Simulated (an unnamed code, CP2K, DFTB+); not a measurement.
**Running CdSe/MgSe superlattice along [111] (30 atoms) with CP2K**

Aim: run CdSe/MgSe superlattice along [111] (30 atoms) in CP2K and see how near its forces come to a plane-wave reference.

Method: the method is named at each step, in CP2K 2026.2.

## 1. The starting structure

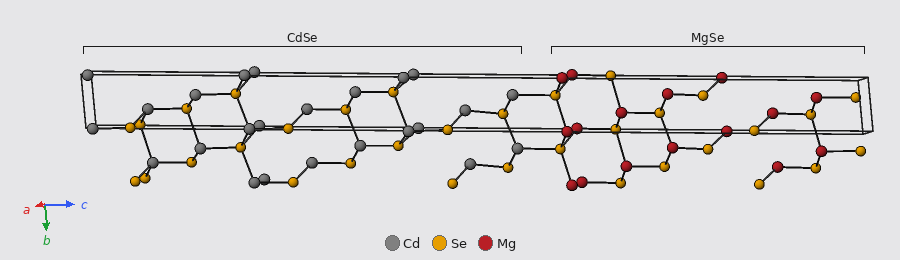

Start, viewed from the side, with the c axis across the page; cadmium grey, selenium orange, magnesium red. 1×2×1 cells are drawn. Bonds to atoms that aren't drawn are left out. Some periodic images of atoms are drawn too.

The cell holds 30 atoms: 9 Cd, 15 Se and 6 Mg. Its edges and angles: a = 4.231 Å, b = 4.231 Å, c = 52.102 Å, α = 90.0°, β = 90.0°, γ = 120.0°. Zinc-blende lattice with in-plane constant 5.9835 Å; 3 periods of CdSe and 2 of MgSe along [111], 1 x 1 in-plane cells; the two parts stretched along z by 1.0267 and 0.9736; no plane holds both Cd and Mg; every coordinate displaced by a Gaussian of 0.07 Å. Then every atom was moved at random, 0.02 Å r.m.s. a Cartesian component. Regions: CdSe, 18 atoms (9 Cd and 9 Se); MgSe, 12 atoms (6 Mg and 6 Se). The structure's axis is c.

The yardstick, on the same geometry:

* method: Kohn-Sham DFT, PBE, PAW, plane waves (unnamed code); cutoff 420 eV, k-mesh 2×2×1, fermi-dirac smearing of 0.05 eV; PAW set soft_2
* r.m.s. force component: 0.5701 eV/Å
* longest force: 1.585 eV/Å
* pressure: 5.62 GPa
* gap (highest filled to lowest empty level): 0.5423 eV
* SCF cycles: 15
* time: 16 s on 4 threads of Intel Xeon 6975P-C (Granite Rapids), shared host
* CPU time: 58 s

## 2. PBE, DZVP-UZH, 840/60 Ry, diagonalisation

Method: Kohn-Sham DFT, PBE, GTH-PBE pseudopotentials, Gaussian and plane waves, DZVP-MOLOPT (UZH set), diagonalisation.

Contents of input.inp:

```
&GLOBAL
  PROJECT cell
  RUN_TYPE ENERGY_FORCE
  PRINT_LEVEL LOW
&END GLOBAL
&FORCE_EVAL
  METHOD QS
  STRESS_TENSOR ANALYTICAL
  &DFT
    BASIS_SET_FILE_NAME BASIS_MOLOPT_UZH
    POTENTIAL_FILE_NAME POTENTIAL_UZH
    &MGRID
      CUTOFF 840
      REL_CUTOFF 60
      NGRIDS 5
    &END MGRID
    &QS
      EPS_DEFAULT 1.0E-12
    &END QS
    &SCF
      SCF_GUESS ATOMIC
      EPS_SCF 1.0E-06
      MAX_SCF 200
      ADDED_MOS 20
      &DIAGONALIZATION
        ALGORITHM STANDARD
      &END DIAGONALIZATION
      &SMEAR ON
        METHOD FERMI_DIRAC
        ELECTRONIC_TEMPERATURE [K] 580
      &END SMEAR
      &MIXING
        METHOD BROYDEN_MIXING
        ALPHA 0.15
        NBROYDEN 8
      &END MIXING
      &PRINT
        &RESTART OFF
        &END RESTART
      &END PRINT
    &END SCF
    &KPOINTS
      SCHEME MONKHORST-PACK 2 2 1
      GAMMA_CENTERED T
    &END KPOINTS
    &XC
      &XC_FUNCTIONAL PBE
      &END XC_FUNCTIONAL
    &END XC
    &PRINT
      &MULLIKEN ON
      &END MULLIKEN
    &END PRINT
  &END DFT
  &SUBSYS
    &CELL
      A 4.23097 0.00000 0.00000
      B -2.11549 3.66413 0.00000
      C 0.00000 0.00000 52.10156
    &END CELL
    &COORD
      SCALED
      Cd 0.98795 0.01137 0.00267
      Se 0.00207 0.98451 0.05137
      Cd 0.32828 0.67538 0.06734
      Se 0.30382 0.66032 0.11701
      Cd 0.66876 0.38355 0.13486
      Se 0.69613 0.35302 0.18722
      Cd 0.00391 0.99024 0.20471
      Se 0.96390 0.97981 0.25434
      Cd 0.34672 0.65215 0.27261
      Se 0.30490 0.65835 0.32194
      Cd 0.65336 0.30825 0.34082
      Se 0.65345 0.30218 0.38986
      Cd 0.99790 0.01169 0.40916
      Se 0.97552 0.98063 0.45954
      Cd 0.31599 0.65444 0.47579
      Se 0.37538 0.71002 0.52482
      Cd 0.65694 0.33796 0.54311
      Se 0.67157 0.33865 0.59839
      Mg 0.98921 0.99486 0.61325
      Se 0.03253 0.00238 0.66354
      Mg 0.32758 0.67304 0.67684
      Se 0.34206 0.67117 0.72615
      Mg 0.65655 0.29816 0.74290
      Se 0.66911 0.32145 0.78844
      Mg 0.01759 0.02567 0.80623
      Se 0.95467 0.95145 0.85416
      Mg 0.33081 0.66273 0.87154
      Se 0.30644 0.67994 0.92026
      Mg 0.67933 0.34282 0.93447
      Se 0.64615 0.33617 0.98466
    &END COORD
    &KIND Cd
      BASIS_SET DZVP-MOLOPT-PBE-GTH-q12
      POTENTIAL GTH-PBE-q12
    &END KIND
    &KIND Se
      BASIS_SET DZVP-MOLOPT-PBE-GTH-q6
      POTENTIAL GTH-PBE-q6
    &END KIND
    &KIND Mg
      BASIS_SET DZVP-MOLOPT-PBE-GTH-q10
      POTENTIAL GTH-PBE-q10
    &END KIND
  &END SUBSYS
  &PRINT
    &FORCES ON
    &END FORCES
    &STRESS_TENSOR ON
    &END STRESS_TENSOR
  &END PRINT
&END FORCE_EVAL
```

On the command line:

```bash
$ OMP_NUM_THREADS=2 cp2k.psmp -i input.inp > output.txt
```

Numbers of over 12 decimals in the logs are rounded to 6 here.

The log of the run:

```text
CP2K| version string:                                       CP2K version 2026.2
 CP2K| Input file name                                                 input.inp
 GLOBAL| Basis set file name                                    BASIS_MOLOPT_UZH
 GLOBAL| Potential file name                                       POTENTIAL_UZH
 GLOBAL| Run type                                                   ENERGY_FORCE
 GLOBAL| Total number of message passing processes                             1
 GLOBAL| Number of threads for this process                                    2
 TOTAL NUMBERS AND MAXIMUM NUMBERS
  Total number of            - Atomic kinds:                                   3
                             - Atoms:                                         30
                             - Shell sets:                                    30
                             - Shells:                                       168
                             - Primitive Cartesian functions:                147
                             - Cartesian basis functions:                    534
                             - Spherical basis functions:                    474
  Maximum angular momentum of- Orbital basis functions:                        3
                             - Local part of the GTH pseudopotential:          2
                             - Non-local part of the GTH pseudopotential:      4
 SCF PARAMETERS         Density guess:                                    ATOMIC
                        max_scf:                                             200
                        eps_scf:                                        1.00E-06
                        added MOs                                        20    0
                        Mixing method:                            BROYDEN_MIXING
                                                charge density mixing in g-space
                        Smear method:                                FERMI_DIRAC
                        Electronic temperature [K]:                        580.0
                        Electronic temperature [a.u.]:                  1.84E-03
                        Accuracy threshold:                             1.00E-10
 Extrapolation method: initial_guess
 Number of electrons:                                                        258
 Number of occupied orbitals:                                                129
 Number of molecular orbitals:                                               149
 Number of orbital functions:                                                474
 Number of independent orbital functions:                                    474
 SCF WAVEFUNCTION OPTIMIZATION
  Step     Update method      Convergence         Total energy    Change
     1 NoMix/Diag. 0.15E+00     3.77627902      -938.4435251842 -9.38E+02
     2 Broy./Diag. 0.15E+00     0.06463627      -933.2670011058  5.18E+00
     3 Broy./Diag. 0.15E+00     0.19817886      -934.9122005976 -1.65E+00
     4 Broy./Diag. 0.15E+00     0.01040562      -935.8200945599 -9.08E-01
     5 Broy./Diag. 0.15E+00     0.01916001      -936.5829758108 -7.63E-01
     6 Broy./Diag. 0.15E+00     0.00267912      -936.9019932397 -3.19E-01
     7 Broy./Diag. 0.15E+00     0.00481741      -936.6883018940  2.14E-01
[...]
20 Broy./Diag. 0.15E+00     0.00000179      -936.5605403181 -2.63E-06
    21 Broy./Diag. 0.15E+00     0.00000121      -936.5605326798  7.64E-06
    22 Broy./Diag. 0.15E+00     0.00000050      -936.5605305373  2.14E-06
  *** SCF run converged in    22 steps ***
  Electronic density on regular grids:       -257.9999999338        0.0000000662
  Core density on regular grids:              257.9999999997       -0.0000000003
  Total charge density on r-space grids:        0.0000000658
  Total charge density g-space grids:           0.0000000658
  Overlap energy of the core charge distribution:               5.6984e-08
  Self energy of the core charge distribution:              -1841.552970
  Core Hamiltonian energy:                                    545.682258
  Hartree energy:                                             502.544407
  Exchange-correlation energy:                               -143.234157
  Electronic entropic energy:                                  -7.01778e-05
  Fermi energy:                                                 0.139042
  Total energy:                                              -936.560531
  Total energy (extrapolated to T->0):                       -936.560495
 !-----------------------------------------------------------------------------!
                     Mulliken Population Analysis
 #  Atom  Element  Kind  Atomic population                           Net charge
       1     Cd       1         11.533619                              0.466381
       2     Se       2          6.405664                             -0.405664
       3     Cd       1         11.585543                              0.414457
       4     Se       2          6.422159                             -0.422159
       5     Cd       1         11.553565                              0.446435
       6     Se       2          6.453525                             -0.453525
[...]
28     Se       2          6.778561                             -0.778561
      29     Mg       3          9.236629                              0.763371
      30     Se       2          6.538522                             -0.538522
 # Total charge                            258.000000                  0.000000
 !-----------------------------------------------------------------------------!
 ENERGY| Total FORCE_EVAL ( QS ) energy [hartree]           -936.560533
 FORCES| Atomic forces [hartree/bohr]
 FORCES|   Atom     x               y               z               |f|
 FORCES|      1 -2.90815720E-03 -2.97361548E-03 -5.69661656E-03   7.05345359E-03
 FORCES|      2 -1.54471230E-02  1.17655204E-02 -2.75163549E-03   1.96115419E-02
 FORCES|      3  1.46304866E-02 -1.18021346E-02  9.09235099E-03   2.08809091E-02
 FORCES|      4  4.56094110E-03  1.73697690E-02 -3.43281995E-03   1.82837445E-02
 FORCES|      5 -2.87042762E-03 -1.69539485E-02  1.88989692E-02   2.55508662E-02
 FORCES|      6 -6.45778662E-03 -1.54164993E-02 -1.84437749E-02   2.48906466E-02
[...]
FORCES|     28  2.10424802E-02  2.12536757E-03 -3.54178649E-03   2.14440531E-02
 FORCES|     29 -1.51723201E-02  1.27549860E-02  1.41826829E-03   1.98721023E-02
 FORCES|     30  3.56905829E-03  3.09765605E-03 -1.35435382E-02   1.43443744E-02
 FORCES| Sum    -3.40553391E-02  1.99006534E-02  2.02550321E-02
 FORCES| Total atomic force                                       4.43403704E-02
 STRESS| Analytical stress tensor [bar]
 STRESS|                        x                   y                   z
 STRESS|      x        8.66059882058E+04  -4.28486475468E+02  -1.49672677269E+03
 STRESS|      y       -4.28486475468E+02   7.86571194385E+04  -2.05779661519E+03
 STRESS|      z       -1.49672677269E+03  -2.05779661519E+03   3.52171228204E+04
 STRESS| 1/3 Trace                                             6.68267434882E+04
```

Banners, paths, timers and routine set-up lines are dropped from the logs unmarked, and long logs keep their key lines alone; longer cuts are marked.

Against the reference:

```
r.m.s. force component                  : 0.6541 eV/Å
r.m.s. difference of force components   : 268.7 meV/Å
longest difference of force vectors     : 1147 meV/Å
force difference over r.m.s. force      : 47.14 %
slope of forces against the reference's : 1.047
correlation of force components         : 0.9126
pressure                                : 6.683 GPa
pressure difference                     : 1.063 GPa
```

This run lies far from the reference in forces at the same functional. Basis and potentials both differ; the latter hold 258 valence electrons against the reference's 480.

Length of the force difference by element (eV/Å):

```tsv
element	atoms	mean	most
Cd	9	0.067	0.11
Mg	6	1.0	1.1
Se	15	0.075	0.12
```

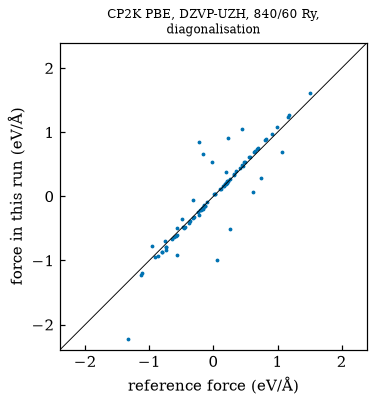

Force components against those of the reference; the line marks equality.

Local excerpt of 9 atoms (numbers count through the whole input) about Se26, whose charge lies farthest from its element's mean; x, y, z are measured from there.

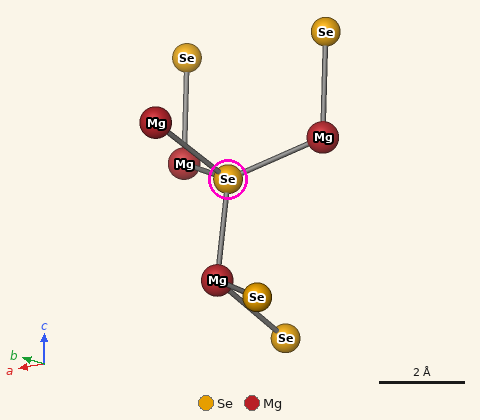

The atoms of the table, within 4.2 Å (arrows a, b, c point along x, y, z); some may hide others; the central atom is ringed.

```tsv
atom	x	y	z	distance (Å)	bonds	Mulliken charge (e)	Fx	Fy	Fz (eV/Å)
Se26	0.00	0.00	0.00	0.00	4	-0.78	0.61	0.70	0.40
Mg27	-2.03	-1.06	0.91	2.46	4	0.76	-0.91	-0.49	0.84
Mg25	0.11	0.27	-2.50	2.51	4	0.78	-1.00	-0.36	-0.49
Mg27	2.20	-1.06	0.91	2.61	4	0.76	-0.91	-0.49	0.84
Mg27	0.09	2.61	0.91	2.76	4	0.76	-0.91	-0.49	0.84
Se24	0.12	-2.31	-3.42	4.13	4	-0.77	-0.10	0.54	1.62
Se28	2.06	-0.99	3.44	4.14	4	-0.78	1.08	0.11	-0.18
Se24	-1.99	1.36	-3.42	4.19	4	-0.77	-0.10	0.54	1.62
Se28	-2.17	-0.99	3.44	4.19	4	-0.78	1.08	0.11	-0.18
```

Forces lie 47 % from the reference's.

The difference per atom is largest on Mg (1.0 eV/Å on average, against 0.075 on Se). The forces add up to 2.3 eV/Å instead of zero, usually a sign of too coarse a grid.

Left out of this page: CP2K PBE, DZVP-UZH, 1200/60 Ry, diagonalisation (stopped by an internal error of the program); CP2K PBE, TZVP-MOLOPT (SR for Cd, Se, Mg), 1200/60 Ry, diagonalisation (stopped by an internal error of the program); CP2K PBE+D3(BJ), DZVP-UZH, 1200/60 Ry, diagonalisation (stopped by an internal error of the program).

## 3. Summary of results

| Item | Value |
| --- | --- |
| force difference from the reference | CP2K PBE, DZVP-UZH, 840/60 Ry, diagonalisation, 47 % |

In words: The PBE run in local orbitals differs by 47 % (CP2K PBE, DZVP-UZH, 840/60 Ry, diagonalisation); basis, grid and potentials can all enter, and differences of this size make the forces unusable. The potentials hold different valence shells: 480 electrons in the reference, 258 in CP2K with DZVP-UZH; this bears on differences. The cell is under 6 Å thick along two periodic directions, so every atom has periodic images of itself close by, which move with it and show among its neighbours and in g(r). The reference's stress is far from hydrostatic: its diagonal is 7.5, 6.8, 2.5 GPa, compression counted positive. The host structure and its lattice constant were typed by rule, without a check against the phase diagram. The reference's pressure of 5.6 GPa belongs to a cell and atoms that aren't relaxed at this level.

[Also dropped from logs without a mark: logging warnings of Python, and SIESTA's first energy breakdown and zero terms.]

[Logs are printed without paths, hosts, clocks, repeated set-up lines and the standing remarks that a program may print on its own settings, such as how far it seeks lower states.]

[Hosts, paths, dates, database ids (printed as entryN), source tags and the programs' standing remarks are cut or masked in the printed files.]
